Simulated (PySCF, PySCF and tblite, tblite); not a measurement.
**C5H9BrO: conformers and averaged spectra**

Which conformers does C5H9BrO (`BrC1CCOCC1`) populate, and what do their averaged NMR parameters look like?

Programs: PySCF 2.14.0 with density-fitted response routines of our own, and tblite 0.8.0. All values are computed, except where a source is named. Atoms count from 0 throughout.

## 1. The starting structure

16 atoms, charge 0, multiplicity 1; geometry from: MMFF94s geometry.

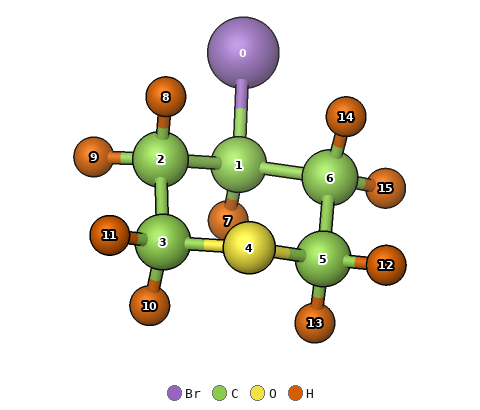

The starting geometry (bromine purple, carbon green, oxygen yellow, hydrogen orange), atoms numbered.

## 2. GFN2-xTB relaxation, conformer 1

Job settings and geometry (Å):

```
{"job": {"xc": "GFN2-xTB", "basis": "xTB", "kind": "relax"}, "charge": 0, "multiplicity": 1}
Br     0.485700    -2.928900     0.612400
C      0.087100    -1.008400     0.584600
C     -1.086100    -0.739900    -0.312900
C     -1.305400     0.773600    -0.451400
O     -0.115100     1.401300    -0.897700
C      0.978000     1.230100    -0.011000
C      1.326400    -0.241400     0.139800
H     -0.150700    -0.751300     1.634500
H     -0.898200    -1.156200    -1.312500
H     -2.008800    -1.215200     0.070200
H     -1.610700     1.207800     0.511200
H     -2.101000     0.969200    -1.167400
H      1.835000     1.773600    -0.411200
H      0.742500     1.685400     0.955800
H      1.666700    -0.621600    -0.822900
H      2.147100    -0.369000     0.867100
```

Command:

```sh
$ OMP_NUM_THREADS=1 python ens_run.py task.json out
```

The driver reads the study from task.json and runs its stages one after another.

What it wrote:

```text
step      E/eV     max force
  0    -638.24937    0.868
  1    -638.27393    0.343
  2    -638.27974    0.297
  3    -638.29326    0.207
  4    -638.29713    0.164
  5    -638.29939    0.087
  6    -638.30021    0.062
  7    -638.30079    0.055
  8    -638.30121    0.057
  9    -638.30162    0.052
 10    -638.30202    0.063
 11    -638.30241    0.062
 12    -638.30274    0.055
 13    -638.30308    0.053
 14    -638.30344    0.056
 15    -638.30386    0.075
 16    -638.30430    0.061
 17    -638.30475    0.068
 18    -638.30515    0.060
 19    -638.30547    0.051
 20    -638.30570    0.040
 21    -638.30570    0.040
 22    -638.30579    0.027
 23    -638.30596    0.026
 24    -638.30601    0.027
 25    -638.30610    0.023
 26    -638.30614    0.026
 27    -638.30618    0.023
 28    -638.30622    0.015
 29    -638.30625    0.014
 30    -638.30628    0.014
 31    -638.30630    0.017
 32    -638.30633    0.014
 33    -638.30635    0.009
 34    -638.30637    0.009
 35    -638.30638    0.010
 36    -638.30640    0.012
 37    -638.30641    0.013
 38    -638.30643    0.010
 39    -638.30643    0.005
 40    -638.30644    0.005
 41    -638.30644    0.007
 42    -638.30645    0.008
 43    -638.30645    0.006
 44    -638.30646    0.006
 45    -638.30646    0.005
 46    -638.30647    0.007
 47    -638.30647    0.006
 48    -638.30647    0.004
 49    -638.30647    0.004
 50    -638.30648    0.004
```

The energy fell by 0.057 eV, and the atoms moved 0.05 Å (root mean square).

GFN2-xTB relaxation, conformer 2:

Job settings and geometry (Å):

```
{"job": {"xc": "GFN2-xTB", "basis": "xTB", "kind": "relax"}, "charge": 0, "multiplicity": 1}
Br    -0.171900    -1.872000     1.766100
C      0.178700    -1.216000    -0.059300
C      1.369700    -0.257100    -0.024200
C      0.953200     1.137800     0.454000
O     -0.158600     1.616800    -0.278800
C     -1.323600     0.809100    -0.110100
C     -1.074700    -0.593900    -0.642300
H      0.456300    -2.123400    -0.597300
H      2.199000    -0.640700     0.572300
H      1.720900    -0.153500    -1.053700
H      1.780700     1.828400     0.317400
H      0.704500     1.129900     1.532200
H     -1.611000     0.808000     0.960100
H     -2.133000     1.276400    -0.667000
H     -1.962000    -1.214600    -0.468400
H     -0.935800    -0.526100    -1.712600
```

What it wrote:

```text
step      E/eV     max force
  0    -638.21784    0.808
  1    -638.23813    0.279
  2    -638.24742    0.263
  3    -638.25859    0.276
  4    -638.26491    0.253
  5    -638.26938    0.147
  6    -638.27168    0.127
  7    -638.27334    0.116
  8    -638.27490    0.121
  9    -638.27659    0.105
 10    -638.27828    0.117
 11    -638.27999    0.149
 12    -638.28193    0.154
 13    -638.28409    0.118
 14    -638.28591    0.116
 15    -638.28698    0.071
 16    -638.28759    0.054
 17    -638.28820    0.062
 18    -638.28904    0.089
 19    -638.28990    0.088
 20    -638.29049    0.058
 21    -638.29081    0.045
 22    -638.29104    0.043
 23    -638.29129    0.054
 24    -638.29153    0.043
 25    -638.29173    0.034
 26    -638.29173    0.034
 27    -638.29181    0.027
 28    -638.29200    0.020
 29    -638.29205    0.019
 30    -638.29218    0.021
 31    -638.29223    0.020
 32    -638.29229    0.017
 33    -638.29233    0.014
 34    -638.29237    0.011
 35    -638.29240    0.011
 36    -638.29242    0.011
 37    -638.29243    0.010
 38    -638.29245    0.010
 39    -638.29247    0.011
 40    -638.29248    0.009
 41    -638.29249    0.007
 42    -638.29250    0.006
 43    -638.29250    0.006
 44    -638.29251    0.005
 45    -638.29251    0.005
 46    -638.29252    0.004
```

Relaxing gained 0.075 eV and moved the atoms by 0.08 Å on average (rms).

## 3. DFT optimisation, start 1: PBE0-D3(BJ)/def2-SVP

Job settings and geometry (Å):

```
{"job": {"kind": "geom", "xc": "PBE0", "basis": "def2-SVP", "d3": "d3bj", "grid": 1, "maxiter": 40}, "charge": 0, "multiplicity": 1}
Br     0.464247    -2.936352     0.713193
C      0.089378    -1.001534     0.603852
C     -1.075382    -0.744758    -0.335827
C     -1.286105     0.770732    -0.436597
O     -0.125419     1.430505    -0.879836
C      0.960496     1.230403    -0.008246
C      1.319922    -0.254642     0.120710
H     -0.165327    -0.709147     1.626326
H     -0.841336    -1.140373    -1.326745
H     -1.986903    -1.223550     0.025059
H     -1.592303     1.166325     0.545595
H     -2.061353     1.002396    -1.168899
H      1.794158     1.791436    -0.433868
H      0.724621     1.640466     0.987318
H      1.620365    -0.636587    -0.857562
H      2.153342    -0.376376     0.814116
```

What it wrote:

```text
step      E/eV     max force
  0    -77395.21355   0.6849
  1    -77395.23851   0.1600
  2    -77395.23935   0.0068
```

It took 41 s on 1 thread of Arm Neoverse V1, shared host; peak memory 0.65 GiB.

Relaxing gained 0.026 eV and moved the atoms by 0.02 Å on average (rms).

## 4. DFT optimisation, start 2: PBE0-D3(BJ)/def2-SVP

Job settings and geometry (Å):

```
{"job": {"kind": "geom", "xc": "PBE0", "basis": "def2-SVP", "d3": "d3bj", "grid": 1, "maxiter": 40}, "charge": 0, "multiplicity": 1}
Br    -0.217930    -1.715091     1.836641
C      0.179796    -1.217754    -0.033826
C      1.354613    -0.252446    -0.074188
C      0.936487     1.118092     0.463995
O     -0.173001     1.634757    -0.232690
C     -1.300784     0.802459    -0.096085
C     -1.049041    -0.591732    -0.675439
H      0.433248    -2.167137    -0.511037
H      2.196404    -0.636652     0.503967
H      1.668264    -0.145088    -1.116048
H      1.741129     1.843447     0.330619
H      0.703845     1.039624     1.537437
H     -1.579565     0.717630     0.965755
H     -2.110141     1.299957    -0.633564
H     -1.929633    -1.218937    -0.528230
H     -0.861288    -0.502186    -1.748718
```

What it wrote:

```text
step      E/eV     max force
  0    -77395.23067   0.7833
  1    -77395.25565   0.1142
  2    -77395.25617   0.0068
```

It took 40 s on 1 thread of Arm Neoverse V1, shared host; peak memory 0.66 GiB.

Gain 0.025 eV; displacement 0.02 Å root mean square.

## 5. Shieldings, conformer 1: PBE0/pcSseg-1

Job settings and geometry (Å):

```
{"job": {"xc": "PBE0", "basis": "pcSseg-1", "kind": "nmr", "pop": true}, "charge": 0, "multiplicity": 1}
Br     0.468291    -2.933102     0.688123
C      0.095028    -1.013912     0.587389
C     -1.081807    -0.737332    -0.328681
C     -1.282957     0.771125    -0.443244
O     -0.122325     1.419658    -0.885524
C      0.959869     1.230062    -0.015903
C      1.320147    -0.245850     0.129197
H     -0.158959    -0.736986     1.622392
H     -0.871136    -1.152634    -1.327446
H     -1.996750    -1.219610     0.048268
H     -1.602332     1.182146     0.538477
H     -2.076170     0.999338    -1.170179
H      1.808415     1.794096    -0.430052
H      0.729904     1.659354     0.982850
H      1.651188    -0.636883    -0.846449
H      2.151998    -0.370525     0.839371
```

What it wrote:

```text
coarse grid: 60664 points
cycle   1  E = -2844.3409685323  dE = -3.348e-01  |g| = 8.610e-01  |ddm| = 3.579e+00
cycle   2  E = -2844.2943974630  dE =  4.657e-02  |g| = 8.302e-01  |ddm| = 1.163e+00
cycle   3  E = -2844.3969815965  dE = -1.026e-01  |g| = 2.535e-01  |ddm| = 9.091e-01
cycle   4  E = -2844.4074908117  dE = -1.051e-02  |g| = 4.259e-02  |ddm| = 1.922e-01
cycle   5  E = -2844.4077339140  dE = -2.431e-04  |g| = 1.278e-02  |ddm| = 3.840e-02
cycle   6  E = -2844.4077709298  dE = -3.702e-05  |g| = 2.616e-03  |ddm| = 1.425e-02
cycle   7  E = -2844.4077722468  dE = -1.317e-06  |g| = 1.274e-03  |ddm| = 3.650e-03
final grid: 128672 points
cycle   8  E = -2844.4078515336  dE =  4.213e-07  |g| = 1.891e-03  |ddm| = 3.366e-03
cycle   9  E = -2844.4078502737  dE =  1.260e-06  |g| = 2.932e-03  |ddm| = 4.428e-03
cycle  10  E = -2844.4078524201  dE = -2.146e-06  |g| = 1.361e-04  |ddm| = 2.777e-03
cycle  11  E = -2844.4078524239  dE = -3.800e-09  |g| = 1.263e-05  |ddm| = 1.211e-04
cycle  12  E = -2844.4078524240  dE = -2.819e-11  |g| = 7.445e-06  |ddm| = 1.837e-05
converged SCF energy = -2844.4078524240

GIAO shielding tensors (ppm)
atom      isotropic    diamagn.    paramagn.     s11        s22        s33       span
  0 Br    2088.213    3121.834   -1033.622   1504.558   1763.076   2997.003   1492.445
  1 C      127.018     244.191    -117.173     92.893    123.227    164.935     72.041
  2 C      143.407     247.849    -104.442    133.001    135.560    161.662     28.661
  3 C      114.983     243.835    -128.851     91.438     97.549    155.963     64.524
  4 O      286.604     394.809    -108.205    229.455    299.106    331.250    101.795
  5 C      114.989     243.836    -128.846     91.434     97.554    155.980     64.547
  6 C      143.409     247.847    -104.438    132.993    135.564    161.670     28.678
  7 H       27.628      29.950      -2.323     21.834     28.182     32.867     11.032
  8 H       29.457      29.677      -0.220     25.194     29.712     33.464      8.271
  9 H       29.568      29.462       0.106     24.794     29.193     34.716      9.922
 10 H       28.100      29.203      -1.103     23.053     27.818     33.428     10.375
 11 H       27.389      27.879      -0.490     22.630     26.396     33.140     10.509
 12 H       27.389      27.880      -0.491     22.629     26.397     33.140     10.511
 13 H       28.100      29.203      -1.103     23.051     27.819     33.429     10.378
 14 H       29.457      29.677      -0.220     25.194     29.712     33.465      8.272
 15 H       29.567      29.461       0.106     24.795     29.190     34.716      9.920
```

Run time: 27 s. Hardware: 1 thread of Arm Neoverse V1, shared host; peak memory 1.1 GiB.

In short: HOMO -7.55 eV, LUMO -0.01 eV; dipole 1.55 D.

## 6. Single-point energy, conformer 1: PBE0/def2-TZVP

The job, as its differences from that of step 5:

```diff
@@ -1,2 +1,2 @@
-{"job": {"xc": "PBE0", "basis": "pcSseg-1", "kind": "nmr", "pop": true}, "charge": 0, "multiplicity": 1}
+{"job": {"xc": "PBE0", "basis": "def2-TZVP", "kind": "sp"}, "charge": 0, "multiplicity": 1}
 Br     0.468291    -2.933102     0.688123
```

What it wrote:

```text
coarse grid: 60664 points
cycle   1  E = -2844.7497921177  dE = -1.939e-01  |g| = 6.169e-01  |ddm| = 2.977e+00
cycle   2  E = -2844.6865356461  dE =  6.326e-02  |g| = 8.467e-01  |ddm| = 1.474e+00
cycle   3  E = -2844.8130379577  dE = -1.265e-01  |g| = 1.209e-01  |ddm| = 1.066e+00
cycle   4  E = -2844.8153101304  dE = -2.272e-03  |g| = 3.001e-02  |ddm| = 1.071e-01
cycle   5  E = -2844.8154800302  dE = -1.699e-04  |g| = 1.094e-02  |ddm| = 3.007e-02
cycle   6  E = -2844.8155066647  dE = -2.663e-05  |g| = 2.231e-03  |ddm| = 1.196e-02
cycle   7  E = -2844.8155078028  dE = -1.138e-06  |g| = 6.964e-04  |ddm| = 2.852e-03
final grid: 128672 points
cycle   8  E = -2844.8155791278  dE = -9.841e-09  |g| = 1.073e-03  |ddm| = 9.268e-03
cycle   9  E = -2844.8155786968  dE =  4.309e-07  |g| = 1.703e-03  |ddm| = 2.658e-03
cycle  10  E = -2844.8155794036  dE = -7.067e-07  |g| = 7.185e-05  |ddm| = 1.503e-03
cycle  11  E = -2844.8155794048  dE = -1.202e-09  |g| = 1.259e-05  |ddm| = 7.311e-05
cycle  12  E = -2844.8155794048  dE = -1.819e-11  |g| = 7.444e-06  |ddm| = 3.551e-05
converged SCF energy = -2844.8155794048
```

Run time: 25 s. Hardware: 1 thread of Arm Neoverse V1, shared host; peak memory 1.3 GiB.

Key values: HOMO -7.55 eV, LUMO -0.04 eV; dipole 1.63 D.

## 7. Shieldings, conformer 2: PBE0/pcSseg-1

Job settings and geometry (Å):

```
{"job": {"xc": "PBE0", "basis": "pcSseg-1", "kind": "nmr", "pop": false}, "charge": 0, "multiplicity": 1}
Br    -0.208545    -1.765181     1.824960
C      0.179474    -1.217410    -0.032876
C      1.349063    -0.246132    -0.057346
C      0.940286     1.125079     0.459345
O     -0.170498     1.626378    -0.238188
C     -1.303656     0.808394    -0.102094
C     -1.053593    -0.585275    -0.658772
H      0.435588    -2.166174    -0.521101
H      2.203596    -0.642906     0.511224
H      1.667729    -0.146383    -1.110200
H      1.756825     1.849024     0.322513
H      0.721623     1.063642     1.544592
H     -1.603885     0.735336     0.962714
H     -2.121388     1.301587    -0.647641
H     -1.937190    -1.227352    -0.524885
H     -0.863026    -0.503683    -1.743656
```

What it wrote:

```text
coarse grid: 60664 points
cycle   1  E = -2844.3412182710  dE = -3.454e-01  |g| = 8.599e-01  |ddm| = 3.551e+00
cycle   2  E = -2844.2961966958  dE =  4.502e-02  |g| = 8.241e-01  |ddm| = 1.207e+00
cycle   3  E = -2844.3971963625  dE = -1.010e-01  |g| = 2.547e-01  |ddm| = 9.464e-01
cycle   4  E = -2844.4078312049  dE = -1.063e-02  |g| = 4.228e-02  |ddm| = 1.971e-01
cycle   5  E = -2844.4080764355  dE = -2.452e-04  |g| = 1.271e-02  |ddm| = 3.663e-02
cycle   6  E = -2844.4081131321  dE = -3.670e-05  |g| = 2.275e-03  |ddm| = 1.340e-02
cycle   7  E = -2844.4081140381  dE = -9.060e-07  |g| = 1.189e-03  |ddm| = 3.292e-03
final grid: 128672 points
cycle   8  E = -2844.4080819422  dE =  4.178e-07  |g| = 1.804e-03  |ddm| = 2.868e-03
cycle   9  E = -2844.4080807392  dE =  1.203e-06  |g| = 2.832e-03  |ddm| = 4.172e-03
cycle  10  E = -2844.4080827613  dE = -2.022e-06  |g| = 1.146e-04  |ddm| = 2.604e-03
cycle  11  E = -2844.4080827637  dE = -2.375e-09  |g| = 1.010e-05  |ddm| = 1.050e-04
cycle  12  E = -2844.4080827637  dE = -7.276e-12  |g| = 6.069e-06  |ddm| = 1.366e-05
converged SCF energy = -2844.4080827637

GIAO shielding tensors (ppm)
atom      isotropic    diamagn.    paramagn.     s11        s22        s33       span
  0 Br    2232.024    3123.387    -891.363   1542.793   2188.111   2965.169   1422.376
  1 C      124.541     245.477    -120.936     86.042    118.806    168.774     82.732
  2 C      147.486     247.387     -99.901    134.685    146.401    161.372     26.687
  3 C      121.341     242.990    -121.649     95.289    102.784    165.951     70.661
  4 O      287.516     394.357    -106.841    228.228    297.574    336.744    108.516
  5 C      121.341     242.991    -121.650     95.290    102.785    165.948     70.658
  6 C      147.473     247.385     -99.912    134.659    146.386    161.373     26.715
  7 H       26.828      30.058      -3.230     20.871     25.633     33.981     13.110
  8 H       29.809      29.407       0.402     24.783     29.047     35.595     10.812
  9 H       29.365      29.683      -0.319     25.493     26.501     36.099     10.606
 10 H       27.643      27.735      -0.093     22.845     26.353     33.730     10.886
 11 H       27.343      28.404      -1.062     23.006     28.058     30.964      7.958
 12 H       27.343      28.405      -1.062     23.005     28.062     30.962      7.958
 13 H       27.643      27.735      -0.092     22.846     26.354     33.729     10.883
 14 H       29.809      29.408       0.401     24.782     29.051     35.594     10.812
 15 H       29.365      29.682      -0.317     25.494     26.501     36.100     10.605
```

Run time: 25 s. Hardware: 1 thread of Arm Neoverse V1, shared host; peak memory 1.1 GiB.

Key values: HOMO -7.29 eV, LUMO 0.05 eV; dipole 1.50 D.

## 8. Single-point energy, conformer 2: PBE0/def2-TZVP

The job, as its differences from that of step 7:

```diff
@@ -1,2 +1,2 @@
-{"job": {"xc": "PBE0", "basis": "pcSseg-1", "kind": "nmr", "pop": false}, "charge": 0, "multiplicity": 1}
+{"job": {"xc": "PBE0", "basis": "def2-TZVP", "kind": "sp"}, "charge": 0, "multiplicity": 1}
 Br    -0.208545    -1.765181     1.824960
```

What it wrote:

```text
coarse grid: 60664 points
cycle   1  E = -2844.7485471864  dE = -2.036e-01  |g| = 6.158e-01  |ddm| = 2.990e+00
cycle   2  E = -2844.6874636965  dE =  6.108e-02  |g| = 8.397e-01  |ddm| = 1.501e+00
cycle   3  E = -2844.8119589699  dE = -1.245e-01  |g| = 1.225e-01  |ddm| = 1.109e+00
cycle   4  E = -2844.8143131752  dE = -2.354e-03  |g| = 3.015e-02  |ddm| = 1.078e-01
cycle   5  E = -2844.8144867571  dE = -1.736e-04  |g| = 1.110e-02  |ddm| = 2.995e-02
cycle   6  E = -2844.8145134362  dE = -2.668e-05  |g| = 1.808e-03  |ddm| = 1.200e-02
cycle   7  E = -2844.8145141636  dE = -7.273e-07  |g| = 7.141e-04  |ddm| = 2.520e-03
final grid: 128672 points
cycle   8  E = -2844.8144658504  dE =  4.089e-08  |g| = 1.092e-03  |ddm| = 6.318e-03
cycle   9  E = -2844.8144654011  dE =  4.493e-07  |g| = 1.736e-03  |ddm| = 2.397e-03
cycle  10  E = -2844.8144661353  dE = -7.342e-07  |g| = 7.668e-05  |ddm| = 1.466e-03
cycle  11  E = -2844.8144661367  dE = -1.375e-09  |g| = 9.224e-06  |ddm| = 6.543e-05
cycle  12  E = -2844.8144661367  dE = -2.728e-11  |g| = 6.258e-06  |ddm| = 2.249e-05
converged SCF energy = -2844.8144661367
```

Wall time 26 s (1 thread of Arm Neoverse V1, shared host); peak memory 1.3 GiB.

In short: HOMO -7.30 eV, LUMO 0.03 eV; dipole 1.56 D.

## 9. Couplings, conformer 1: B3LYP/pcSseg-1+pcJ-1

Job settings and geometry (Å):

```
{"job": {"xc": "B3LYP", "basis": {"default": "pcSseg-1", "H": "pcJ-1"}, "nuclei": ["H", "F", "P", "Si", "B"], "kind": "j"}, "charge": 0, "multiplicity": 1}
Br     0.468291    -2.933102     0.688123
C      0.095028    -1.013912     0.587389
C     -1.081807    -0.737332    -0.328681
C     -1.282957     0.771125    -0.443244
O     -0.122325     1.419658    -0.885524
C      0.959869     1.230062    -0.015903
C      1.320147    -0.245850     0.129197
H     -0.158959    -0.736986     1.622392
H     -0.871136    -1.152634    -1.327446
H     -1.996750    -1.219610     0.048268
H     -1.602332     1.182146     0.538477
H     -2.076170     0.999338    -1.170179
H      1.808415     1.794096    -0.430052
H      0.729904     1.659354     0.982850
H      1.651188    -0.636883    -0.846449
H      2.151998    -0.370525     0.839371
```

What it wrote:

```text
coarse grid: 60664 points
cycle   1  E = -2844.9899327776  dE = -3.949e-01  |g| = 9.323e-01  |ddm| = 3.251e+00
cycle   2  E = -2844.9033850126  dE =  8.655e-02  |g| = 9.987e-01  |ddm| = 1.471e+00
cycle   3  E = -2845.0570113464  dE = -1.536e-01  |g| = 2.995e-01  |ddm| = 1.205e+00
cycle   4  E = -2845.0716204581  dE = -1.461e-02  |g| = 5.259e-02  |ddm| = 2.377e-01
cycle   5  E = -2845.0720133256  dE = -3.929e-04  |g| = 1.883e-02  |ddm| = 4.852e-02
cycle   6  E = -2845.0720932533  dE = -7.993e-05  |g| = 3.306e-03  |ddm| = 1.954e-02
cycle   7  E = -2845.0720950855  dE = -1.832e-06  |g| = 1.941e-03  |ddm| = 5.027e-03
final grid: 128672 points
cycle   8  E = -2845.0721509125  dE =  1.482e-06  |g| = 3.178e-03  |ddm| = 5.297e-03
cycle   9  E = -2845.0721462187  dE =  4.694e-06  |g| = 5.366e-03  |ddm| = 7.977e-03
cycle  10  E = -2845.0721534206  dE = -7.202e-06  |g| = 2.221e-04  |ddm| = 5.151e-03
cycle  11  E = -2845.0721534313  dE = -1.072e-08  |g| = 2.090e-05  |ddm| = 1.938e-04
cycle  12  E = -2845.0721534314  dE = -6.139e-11  |g| = 1.016e-05  |ddm| = 2.834e-05
converged SCF energy = -2845.0721534314

Indirect spin-spin couplings (Hz)
  i      j    bonds     total        FC       PSO       DSO        SD
  7 H    8 H    3     13.351    13.424     2.091    -2.163         -
  7 H    9 H    3      5.445     4.927    -0.156     0.674         -
  7 H   10 H    4      0.259    -0.294    -1.326     1.879         -
  7 H   11 H    4     -0.406    -0.380     1.231    -1.258         -
  7 H   12 H    4     -0.408    -0.381     1.231    -1.258         -
  7 H   13 H    4      0.257    -0.295    -1.326     1.878         -
  7 H   14 H    3     13.347    13.419     2.091    -2.163         -
  7 H   15 H    3      5.448     4.930    -0.157     0.674         -
  8 H    9 H    2    -14.015   -14.502     1.759    -1.272         -
  8 H   10 H    3     13.370    13.579     2.154    -2.363         -
  8 H   11 H    3      5.661     5.487    -0.033     0.207         -
  8 H   13 H    5     -0.208    -0.054     1.329    -1.483         -
  8 H   14 H    4      0.220    -0.357    -1.381     1.958         -
  8 H   15 H    4     -0.494    -0.382     1.263    -1.375         -
  9 H   10 H    3      2.501     2.285    -0.014     0.230         -
  9 H   11 H    3      2.146     2.025     0.237    -0.116         -
  9 H   12 H    5      0.311     0.539     1.541    -1.770         -
  9 H   14 H    4     -0.495    -0.383     1.263    -1.375         -
  9 H   15 H    4      1.960     2.205     1.486    -1.731         -
 10 H   11 H    2    -13.327   -13.307     1.682    -1.701         -
 10 H   12 H    4     -0.676    -0.426     1.448    -1.698         -
 10 H   13 H    4      0.352     0.019    -1.541     1.874         -
 10 H   14 H    5     -0.208    -0.054     1.329    -1.483         -
 11 H   12 H    4      0.753     1.002     1.740    -1.989         -
 11 H   13 H    4     -0.676    -0.426     1.448    -1.698         -
 11 H   15 H    5      0.311     0.540     1.541    -1.770         -
 12 H   13 H    2    -13.324   -13.305     1.683    -1.702         -
 12 H   14 H    3      5.664     5.490    -0.033     0.208         -
 12 H   15 H    3      2.144     2.023     0.237    -0.116         -
 13 H   14 H    3     13.372    13.581     2.154    -2.363         -
 13 H   15 H    3      2.504     2.287    -0.014     0.231         -
 14 H   15 H    2    -14.020   -14.507     1.758    -1.271         -
```

Wall time 45 s (1 thread of Arm Neoverse V1, shared host); peak memory 1 GiB.

Key values: HOMO -7.26 eV, LUMO -0.22 eV; dipole 1.48 D.

(Continued in part 2 of 2.)
